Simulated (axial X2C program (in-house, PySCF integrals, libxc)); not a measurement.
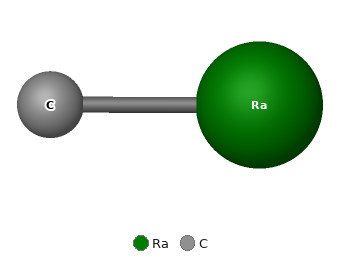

Figure 1. The molecule at the reference distance of 2.612 Å.

## Relativistic diatomic calculation, with input and output: RaC

- system: RaC, single determinant with M_S = 2 and |Λ| = 0 (not the lowest found).
- method: PBE0, spin-free X2C-1e, Ra dyall-cv3z, C dyall-v3z (cores contracted) (axial X2C program (in-house, PySCF integrals, libxc))

## Input file
```
{"zs": [88, 6], "q": 0, "bas": ["dyall-cv3z", "dyall-v3z"], "levels": ["PBE0", "HF", "BHandHLYP"], "cc": true, "r0": 2.4, "thr": -2.0, "nmax": 90, "npts": 10, "nst": 2, "ntry": 6}
```

The line is the task of a batch: nuclear charges, charge, bases, the levels to run, a first guess of the distance and further settings. This report covers PBE0 without spin-orbit coupling. The log is that of the reference distance 2.612 Å.

Hardware: 1 thread of Arm Neoverse V1, 24 GiB of memory available, shared host.

The run was one of a batch that the task file lists, launched with:
```bash
python <driver script> task.json out
```

## Log
```
spin-free X2C-1e  PBE0
basis functions 221  fitting functions 1194  grid points 5083
iter        total energy     max residual
   1     -25019.325884701     2.58e+00
   2     -25019.476842517     8.94e-03
   3     -25019.477078860     7.20e-03
   4     -25019.477124947     5.40e-04
   5     -25019.477126464     3.38e-04
   6     -25019.477127075     8.66e-05
   7     -25019.477127129     3.17e-05
   8     -25019.477127145     1.37e-05
   9     -25019.477127147     1.29e-05
converged
one-electron -34257.47823981  Coulomb 9583.94130207  exact exchange -111.52704281  xc functional -341.38311879  nuclear repulsion 106.96997219
```

## The points of the curve

| R (Å) | E (hartree) | dipole (D; origin at the first atom, positive when the second is positive) | highest filled (eV) | lowest empty (eV) |
| --- | --- | --- | --- | --- |
| 2.272 | −25019.461411 | −3.37 | −3.45 | −1.58 |
| 2.377 | −25019.471186 | −3.84 | −3.50 | −1.66 |
| 2.455 | −25019.475202 | −4.18 | −3.55 | −1.73 |
| 2.534 | −25019.477022 | −4.53 | −3.60 | −1.79 |
| 2.612 | −25019.477127 | −4.89 | −3.65 | −1.85 |
| 2.703 | −25019.475597 | −5.31 | −3.71 | −1.93 |
| 2.795 | −25019.472758 | −5.74 | −3.77 | −2.00 |
| 2.912 | −25019.467792 | −6.30 | −3.84 | −2.09 |
| 3.056 | −25019.460526 | −7.00 | −3.92 | −2.20 |

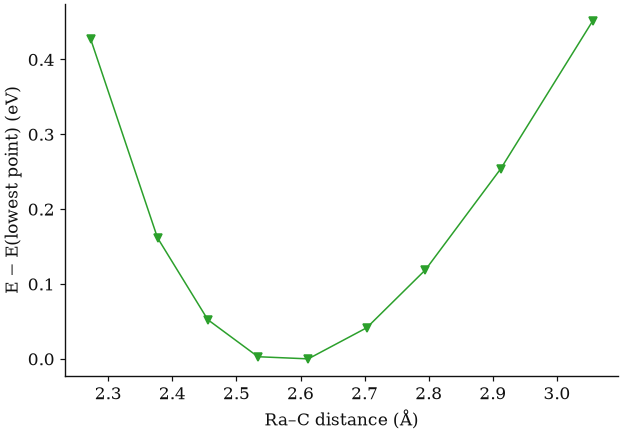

Figure 2. Energy at 9 bond lengths, for one set of occupations held fixed; the line joins the points. A polynomial of degree 6 through 9 points gives rₑ = 2.577 Å, ωₑ = 395.9 cm⁻¹, ωₑxₑ = 1.8 cm⁻¹ and Bₑ = 0.2227 cm⁻¹. The minimum lies 2.37 eV below Ra + C, each computed as one determinant at the same level.

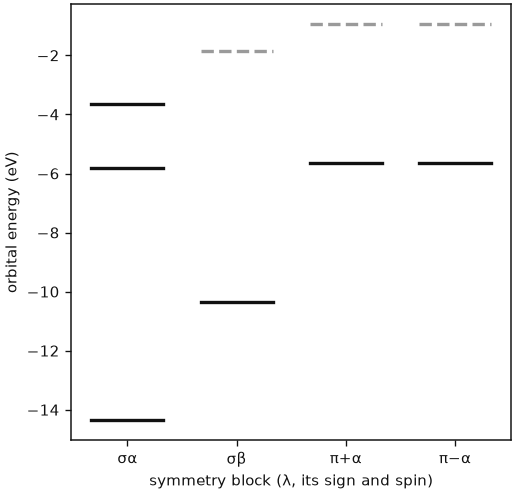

Figure 3. Orbital energies near the frontier at 2.61 Å, filled (solid) and empty (dashed); a label such as π−α means λ = −1 and α spin. The highest filled orbital (σα; 77 % Ra s, 11 % Ra d) lies at −3.65 eV, the lowest empty one (σβ; 77 % Ra s, 11 % Ra p) at −1.85 eV.

## Summary

- outcome: converged
- bond length rₑ: 2.577 Å
- ωₑ: 395.9 cm⁻¹
- energy at the minimum: −25019.47727 hartree
- depth below the fragments: 2.37 eV
- largest ⟨S²⟩ along the curve: 6.00
- wall time: 9.8 s
- peak memory: 0.88 GiB

## Notes

Caveats: 9 of the 10 points asked for were kept.
